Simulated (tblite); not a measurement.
# Geometry relaxation of CH$_{6}$FO$_{3}$Si$_{2}$ (part 1 of 2)

CH$_{6}$FO$_{3}$Si$_{2}$, multiplicity 2, computed with GFN2-xTB geometry optimisation, gas phase (tblite 0.8.0).

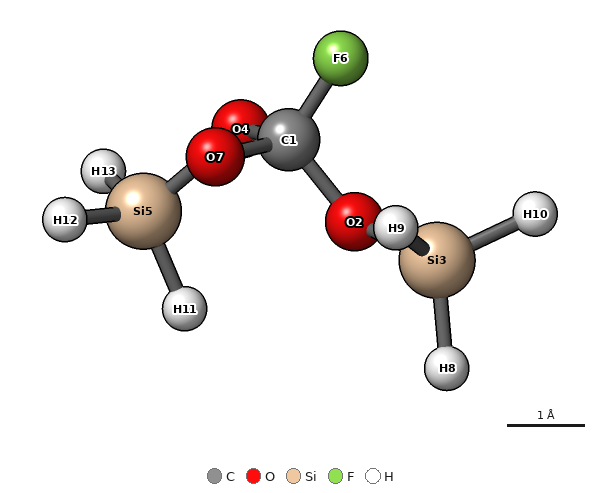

Fig. 1: The starting structure (ball-and-stick view, seen at a tilt; atoms are numbered from 1 in the order of the input).

The input:
```
{"job": {"kind": "relax", "xc": "GFN2-xTB", "basis": "xTB"}, "charge": 0, "multiplicity": 2}
C     -1.257039     0.908706    -0.741186
O      0.124815     0.881109    -0.671314
Si     1.073018     1.383817     0.726725
O     -1.641698     0.521801    -2.025636
Si    -1.568248    -1.153673    -2.670580
F     -1.663136     2.118898    -0.512110
O     -1.800642     0.023280     0.176615
H      2.236379     0.569005     0.848383
H      0.272798     1.239521     1.913753
H      1.450477     2.762520     0.580266
H     -0.221875    -1.560511    -2.766727
H     -2.242309    -2.017937    -1.762261
H     -2.183081    -1.217238    -3.934757
```

The first line tells a small driver script what to run in tblite; the rest is the geometry in Å.

Run as:
```bash
OMP_NUM_THREADS=1 python <driver script> task.json out
```

The program's output:
```
step      E/eV     max force
  0    -696.86925    4.228
  1    -697.44062    1.926
  2    -697.62647    1.156
  3    -697.65941    0.683
  4    -697.72672    0.725
  5    -697.80745    1.230
  6    -697.85669    1.093
  7    -697.89776    0.503
  8    -697.91849    0.616
  9    -697.93750    0.639
 10    -697.94794    0.303
 11    -697.95221    0.148
 12    -697.95573    0.230
 13    -697.95972    0.343
 14    -697.96501    0.356
 15    -697.96998    0.213
 16    -697.97322    0.126
 17    -697.97517    0.123
 18    -697.97670    0.123
 19    -697.97795    0.110
 20    -697.97901    0.095
 21    -697.98006    0.125
 22    -697.98135    0.157
 23    -697.98287    0.142
 24    -697.98433    0.098
 25    -697.98574    0.097
 26    -697.98736    0.130
 27    -697.98952    0.159
 28    -697.99258    0.157
 29    -697.99655    0.165
 30    -698.00086    0.223
 31    -698.00560    0.238
 32    -698.01114    0.237
 33    -698.01633    0.220
 34    -698.02026    0.150
 35    -698.02293    0.172
 36    -698.02484    0.219
 37    -698.02708    0.144
 38    -698.03005    0.099
 39    -698.03133    0.092
 40    -698.03254    0.080
 41    -698.03362    0.106
 42    -698.03499    0.123
 43    -698.03600    0.093
 44    -698.03665    0.056
 45    -698.03718    0.063
 46    -698.03790    0.096
 47    -698.03904    0.121
 48    -698.04072    0.126
 49    -698.04263    0.128
 50    -698.04420    0.099
 51    -698.04517    0.068
 52    -698.04579    0.070
 53    -698.04639    0.075
 54    -698.04701    0.058
 55    -698.04760    0.064
 56    -698.04816    0.059
 57    -698.04867    0.056
 58    -698.04911    0.065
 59    -698.04956    0.055
 60    -698.05005    0.072
 61    -698.05058    0.064
 62    -698.05096    0.049
 63    -698.05116    0.030
 64    -698.05129    0.036
 65    -698.05150    0.046
 66    -698.05184    0.064
 67    -698.05235    0.071
 68    -698.05289    0.057
 69    -698.05335    0.046
 70    -698.05374    0.039
 71    -698.05408    0.042
 72    -698.05444    0.043
 73    -698.05495    0.061
 74    -698.05575    0.098
 75    -698.05698    0.137
 76    -698.05845    0.128
 77    -698.05998    0.070
 78    -698.06076    0.058
 79    -698.06124    0.047
 80    -698.06170    0.055
 81    -698.06232    0.058
 82    -698.06319    0.066
 83    -698.06447    0.091
 84    -698.06540    0.104
 85    -698.06720    0.084
 86    -698.06837    0.120
 87    -698.07015    0.144
 88    -698.07164    0.137
 89    -698.07444    0.166
 90    -698.06919    0.224
 91    -698.07730    0.120
 92    -698.07900    0.138
 93    -698.07773    0.305
 94    -698.08541    0.119
 95    -698.08913    0.122
 96    -698.09615    0.382
 97    -698.10594    0.197
 98    -698.11696    0.238
 99    -698.14178    0.813
100    -698.09816    0.589
101    -698.14462    0.977
102    -698.11169    1.447
103    -698.16629    0.537
104    -698.16180    0.587
105    -698.16752    0.528
106    -698.16899    0.527
107    -698.19982    1.055
108    -698.17879    1.683
109    -698.18533    1.177
110    -698.17353    1.188
111    -698.23757    1.158
112    -698.28932    1.285
113    -698.33740    0.817
114    -698.38172    0.940
115    -698.42140    0.832
116    -698.45352    0.730
117    -698.49184    0.794
118    -698.51246    1.087
119    -698.54182    0.442
120    -698.55655    0.314
121    -698.56767    0.317
122    -698.59071    0.337
123    -698.60302    0.380
124    -698.62145    0.265
125    -698.63069    0.217
126    -698.63573    0.146
127    -698.63863    0.143
128    -698.64046    0.126
129    -698.64189    0.104
130    -698.64371    0.099
131    -698.64602    0.138
132    -698.64862    0.157
133    -698.65094    0.139
134    -698.65282    0.138
135    -698.65450    0.133
136    -698.65628    0.154
137    -698.65827    0.153
138    -698.66053    0.146
139    -698.66312    0.144
140    -698.66592    0.136
141    -698.66856    0.148
142    -698.67067    0.136
143    -698.67220    0.113
144    -698.67350    0.109
145    -698.67504    0.166
146    -698.67703    0.173
147    -698.68000    0.187
148    -698.68424    0.166
149    -698.68693    0.128
150    -698.68892    0.112
151    -698.69054    0.141
152    -698.69213    0.088
153    -698.69354    0.063
154    -698.69424    0.063
155    -698.69488    0.055
156    -698.69528    0.052
157    -698.69564    0.042
158    -698.69618    0.058
159    -698.69697    0.068
160    -698.69776    0.075
161    -698.69828    0.069
162    -698.69855    0.038
163    -698.69875    0.040
164    -698.69893    0.025
165    -698.69909    0.034
166    -698.69925    0.044
167    -698.69945    0.059
168    -698.69975    0.059
169    -698.70015    0.055
170    -698.70050    0.036
171    -698.70071    0.026
172    -698.70081    0.022
173    -698.70089    0.024
174    -698.70099    0.031
175    -698.70116    0.035
176    -698.70141    0.042
177    -698.70172    0.052
178    -698.70200    0.056
179    -698.70222    0.047
180    -698.70241    0.042
181    -698.70259    0.042
182    -698.70277    0.049
183    -698.70297    0.051
184    -698.70318    0.041
185    -698.70342    0.041
186    -698.70370    0.039
187    -698.70399    0.049
188    -698.70425    0.042
189    -698.70445    0.038
190    -698.70468    0.046
191    -698.70508    0.080
192    -698.70585    0.125
193    -698.70708    0.150
194    -698.70842    0.143
195    -698.70934    0.150
196    -698.71025    0.164
197    -698.71145    0.122
198    -698.71239    0.083
199    -698.71354    0.102
200    -698.71432    0.106
201    -698.71432    0.106
202    -698.71724    0.072
203    -698.71815    0.067
204    -698.71848    0.072
205    -698.71868    0.057
206    -698.71867    0.081
207    -698.71891    0.016
208    -698.71893    0.003
```

Trajectory as extended XYZ (Å, eV, eV/Å), 27 frames, from step=0 to step=208:
```
13
Properties=species:S:1:pos:R:3:forces:R:3 step=0 energy=-696.86925
C    -1.2570    0.9087   -0.7412    0.2490  -4.1960   0.4580
O     0.1248    0.8811   -0.6713    0.7600   0.4110   1.7100
Si    1.0730    1.3838    0.7267   -1.6460  -0.5790  -1.5220
O    -1.6417    0.5218   -2.0256    0.1160  -1.6640   0.0800
Si   -1.5682   -1.1537   -2.6706   -0.0710   2.4820   1.8220
F    -1.6631    2.1189   -0.5121   -0.8160   1.9680   0.0640
O    -1.8006    0.0233    0.1766    1.2260   1.6870  -1.9140
H     2.2364    0.5690    0.8484    0.4440  -0.6100  -0.3310
H     0.2728    1.2395    1.9138   -0.3950  -0.0350   0.3580
H     1.4505    2.7625    0.5803   -0.0080   0.5910  -0.2930
H    -0.2219   -1.5605   -2.7667    1.2720  -0.1370  -0.0170
H    -2.2423   -2.0179   -1.7623   -0.4970  -0.4200   0.6000
H    -2.1831   -1.2172   -3.9348   -0.6330   0.5020  -1.0160
13
Properties=species:S:1:pos:R:3:forces:R:3 step=8 energy=-697.91849
C    -1.2398    0.7714   -0.7276    0.1350   0.3200  -0.5080
O     0.1443    0.8500   -0.5744    0.0740  -0.0930  -0.0230
Si    0.9922    1.3636    0.7046    0.0570   0.0240   0.0750
O    -1.4965    0.4272   -2.0221   -0.1180  -0.2380  -0.1270
Si   -1.5288   -1.1006   -2.5520    0.0190  -0.0670  -0.0280
F    -1.6910    2.0931   -0.6917   -0.0520   0.0330   0.4040
O    -1.6999    0.0222    0.1787   -0.1250   0.0370   0.1040
H     2.1506    0.4778    0.6893   -0.0100  -0.0920  -0.0700
H     0.2270    1.2635    1.9426   -0.0040   0.0460   0.1590
H     1.3516    2.7724    0.4931   -0.0970   0.0610  -0.0640
H    -0.1327   -1.5051   -2.7262    0.1160  -0.1480  -0.0050
H    -2.2895   -2.0113   -1.7122   -0.0140  -0.1030   0.1580
H    -2.2081   -0.9649   -3.8408    0.0190   0.2200  -0.0740
13
Properties=species:S:1:pos:R:3:forces:R:3 step=16 energy=-697.97322
C    -1.2352    0.7823   -0.7528    0.0420  -0.0380  -0.0660
O     0.1450    0.8299   -0.5875    0.0720  -0.0980   0.0310
Si    0.9704    1.3595    0.7060    0.0410   0.0430   0.0080
O    -1.5051    0.4237   -2.0352   -0.0050  -0.0230  -0.0130
Si   -1.5222   -1.1216   -2.5434   -0.0320   0.0680   0.0010
F    -1.6637    2.1043   -0.6492   -0.0850  -0.0580   0.0130
O    -1.6998    0.0240    0.1575   -0.0670   0.0500   0.0470
H     2.1100    0.4473    0.6437   -0.0010  -0.0010   0.0040
H     0.2544    1.2904    1.9852    0.0330  -0.0090  -0.0310
H     1.2813    2.7756    0.4549   -0.0410   0.0060  -0.0160
H    -0.1236   -1.5768   -2.7167   -0.1140   0.0070   0.0240
H    -2.2605   -2.0345   -1.6683    0.0680   0.0660  -0.0460
H    -2.1717   -0.8449   -3.8330    0.0890  -0.0120   0.0450
13
Properties=species:S:1:pos:R:3:forces:R:3 step=24 energy=-697.98433
C    -1.2409    0.7734   -0.7449    0.0100  -0.0780  -0.0430
O     0.1408    0.7726   -0.5655    0.0220   0.0290   0.0470
Si    0.9767    1.3725    0.6896    0.0020   0.0310   0.0460
O    -1.5002    0.4405   -2.0354   -0.0330  -0.0650   0.0050
Si   -1.5348   -1.1003   -2.5484   -0.0030  -0.0350  -0.0310
F    -1.6575    2.0958   -0.6334    0.0700   0.0380   0.0320
O    -1.7267    0.0225    0.1611   -0.0650  -0.0270  -0.0130
H     2.1113    0.4472    0.6398   -0.0060   0.0660  -0.0320
H     0.2883    1.2872    1.9842    0.0280  -0.0090  -0.0100
H     1.2381    2.7959    0.4288   -0.0220  -0.0540  -0.0270
H    -0.1543   -1.6088   -2.7013    0.0110   0.0310   0.0180
H    -2.2377   -2.0203   -1.6539   -0.0320   0.0840  -0.0390
H    -2.1235   -0.8191   -3.8595    0.0180  -0.0110   0.0470
13
Properties=species:S:1:pos:R:3:forces:R:3 step=32 energy=-698.01114
C    -1.2464    0.7148   -0.7125   -0.0860  -0.1350  -0.0610
O     0.1223    0.6050   -0.4620    0.0310  -0.0800   0.0110
Si    0.9537    1.4102    0.6738   -0.0110  -0.0050   0.0630
O    -1.4788    0.4379   -2.0204    0.1300   0.1170  -0.0750
Si   -1.5240   -1.0871   -2.5699   -0.0880  -0.0070   0.0720
F    -1.5416    2.0662   -0.5917   -0.0550   0.2120   0.0920
O    -1.8530   -0.0092    0.1397    0.0540   0.0710   0.0620
H     2.1382    0.5404    0.5622    0.0000   0.0800  -0.0420
H     0.3841    1.2631    2.0241    0.0470   0.0410  -0.0760
H     1.1128    2.8228    0.3132   -0.0430  -0.1130   0.0410
H    -0.1570   -1.6315   -2.6374    0.0710  -0.0450  -0.0020
H    -2.3054   -1.9145   -1.6536   -0.0530  -0.0880  -0.1270
H    -2.0255   -0.7589   -3.9042    0.0030  -0.0480   0.0430
13
Properties=species:S:1:pos:R:3:forces:R:3 step=40 energy=-698.03254
C    -1.2468    0.7020   -0.7006    0.0120  -0.0640   0.0220
O     0.1049    0.5096   -0.3920    0.0640   0.0360  -0.0310
Si    0.9346    1.4086    0.6706    0.0470   0.0310   0.0550
O    -1.4296    0.4563   -2.0179   -0.0250  -0.0020   0.0150
Si   -1.5167   -1.0776   -2.5579   -0.0320   0.0010  -0.0030
F    -1.4764    2.0706   -0.5533   -0.0290   0.0490  -0.0330
O    -1.9022    0.0013    0.1317   -0.0550   0.0150   0.0350
H     2.1626    0.6195    0.4901    0.0420  -0.0310  -0.0310
H     0.4391    1.2637    2.0417    0.0000   0.0060   0.0220
H     1.0238    2.8073    0.2668   -0.0270   0.0110   0.0110
H    -0.1582   -1.6470   -2.5955    0.0310  -0.0330   0.0320
H    -2.3771   -1.9054   -1.7201   -0.0190  -0.0270  -0.0500
H    -1.9784   -0.7497   -3.9025   -0.0080   0.0080  -0.0430
13
Properties=species:S:1:pos:R:3:forces:R:3 step=48 energy=-698.04072
C    -1.2465    0.7063   -0.6850    0.0550  -0.1070   0.0300
O     0.1120    0.5248   -0.3908   -0.0210   0.0110   0.0710
Si    0.9502    1.4104    0.6799   -0.0880   0.0430   0.0320
O    -1.4305    0.4294   -1.9994   -0.0870   0.0840   0.0350
Si   -1.5186   -1.0898   -2.5667   -0.0220  -0.0160   0.0070
F    -1.4706    2.0812   -0.5735   -0.0360  -0.0040  -0.0430
O    -1.9112    0.0306    0.1607    0.0670   0.0720  -0.0660
H     2.1806    0.6339    0.4547    0.0130  -0.0050   0.0040
H     0.4671    1.2642    2.0624    0.0590  -0.0250  -0.0840
H     0.9957    2.8166    0.2885    0.0210  -0.0090   0.0280
H    -0.1655   -1.6686   -2.5572    0.0360  -0.0400  -0.0150
H    -2.4188   -1.9402   -1.7975   -0.0370  -0.0190   0.0070
H    -1.9645   -0.7395   -3.9150    0.0400   0.0140  -0.0040
13
Properties=species:S:1:pos:R:3:forces:R:3 step=56 energy=-698.04816
C    -1.2499    0.7081   -0.6680   -0.0030  -0.0400   0.0220
O     0.1086    0.5346   -0.3755   -0.0240   0.0360  -0.0200
Si    0.9537    1.4275    0.6835   -0.0530  -0.0060  -0.0120
O    -1.4650    0.3933   -1.9702    0.0450  -0.0030   0.0180
Si   -1.5182   -1.1138   -2.5672   -0.0160  -0.0290   0.0070
F    -1.4663    2.0901   -0.6148   -0.0240   0.0140   0.0270
O    -1.9153    0.0702    0.2024   -0.0050   0.0380  -0.0160
H     2.1908    0.6791    0.4100    0.0520  -0.0210  -0.0180
H     0.5448    1.2360    2.0800   -0.0050  -0.0280  -0.0270
H     0.9713    2.8408    0.3260   -0.0020   0.0130   0.0020
H    -0.1793   -1.7200   -2.5126   -0.0110   0.0000   0.0010
H    -2.4982   -1.9740   -1.9058    0.0110   0.0280   0.0050
H    -1.8975   -0.7125   -3.9265    0.0330  -0.0030   0.0110
13
Properties=species:S:1:pos:R:3:forces:R:3 step=64 energy=-698.05129
C    -1.2572    0.7118   -0.6546    0.0030  -0.0120  -0.0100
O     0.1028    0.5494   -0.3781   -0.0110  -0.0050   0.0000
Si    0.9572    1.4336    0.6770   -0.0140  -0.0120   0.0050
O    -1.4651    0.3782   -1.9572   -0.0140   0.0080  -0.0030
Si   -1.5187   -1.1263   -2.5546   -0.0050  -0.0050   0.0060
F    -1.4806    2.0945   -0.6190   -0.0080   0.0110  -0.0040
O    -1.9340    0.0865    0.2130    0.0220  -0.0060  -0.0110
H     2.2015    0.7019    0.3774    0.0240   0.0010  -0.0270
H     0.5747    1.1974    2.0726   -0.0100   0.0020   0.0050
H     0.9566    2.8520    0.3387    0.0010   0.0020   0.0190
H    -0.1896   -1.7521   -2.4968   -0.0070  -0.0020   0.0300
H    -2.5365   -1.9696   -1.9324    0.0180   0.0260  -0.0020
H    -1.8315   -0.6981   -3.9249    0.0000  -0.0080  -0.0070
13
Properties=species:S:1:pos:R:3:forces:R:3 step=72 energy=-698.05444
C    -1.2691    0.7171   -0.6505    0.0210   0.0250   0.0100
O     0.0927    0.5616   -0.3833    0.0100  -0.0110  -0.0280
Si    0.9638    1.4280    0.6722   -0.0010   0.0080  -0.0090
O    -1.4855    0.3707   -1.9493    0.0270   0.0010   0.0030
Si   -1.5150   -1.1331   -2.5470   -0.0090  -0.0100   0.0320
F    -1.4963    2.0992   -0.6296   -0.0040   0.0090   0.0050
O    -1.9423    0.0991    0.2252    0.0150  -0.0180  -0.0270
H     2.2257    0.7640    0.2865   -0.0360  -0.0090   0.0060
H     0.6193    1.1392    2.0663    0.0110  -0.0320   0.0170
H     0.9279    2.8585    0.3961   -0.0080   0.0270  -0.0040
H    -0.2167   -1.8064   -2.4075    0.0030   0.0270   0.0330
H    -2.5939   -1.9405   -1.9857   -0.0140  -0.0110   0.0000
H    -1.7311   -0.6979   -3.9322   -0.0150  -0.0070  -0.0370
13
Properties=species:S:1:pos:R:3:forces:R:3 step=80 energy=-698.06170
C    -1.2676    0.7353   -0.6943   -0.0230   0.0340  -0.0010
O     0.1042    0.6196   -0.4485    0.0050   0.0080  -0.0240
Si    0.9569    1.4247    0.6658    0.0510  -0.0190  -0.0080
O    -1.4813    0.4171   -1.9960    0.0160  -0.0010  -0.0200
Si   -1.5244   -1.1198   -2.5210    0.0070   0.0220  -0.0070
F    -1.5443    2.1046   -0.6111    0.0100  -0.0340  -0.0330
O    -1.8886    0.0577    0.1775   -0.0120  -0.0220   0.0180
H     2.2088    0.7961    0.1860   -0.0070   0.0330   0.0430
H     0.6276    1.0004    2.0280    0.0310   0.0080   0.0110
H     0.9197    2.8749    0.5007   -0.0380  -0.0300   0.0100
H    -0.2505   -1.8016   -2.2321   -0.0250   0.0210  -0.0150
H    -2.6342   -1.8813   -1.9550   -0.0180   0.0060   0.0140
H    -1.6468   -0.7684   -3.9389    0.0040  -0.0240   0.0130
```

Time and hardware: the GFN2-xTB geometry optimisation behind this (13 atoms in its input) took 8.5 s of wall time on one thread of Arm Neoverse V1. The host was shared, so the time is rough.
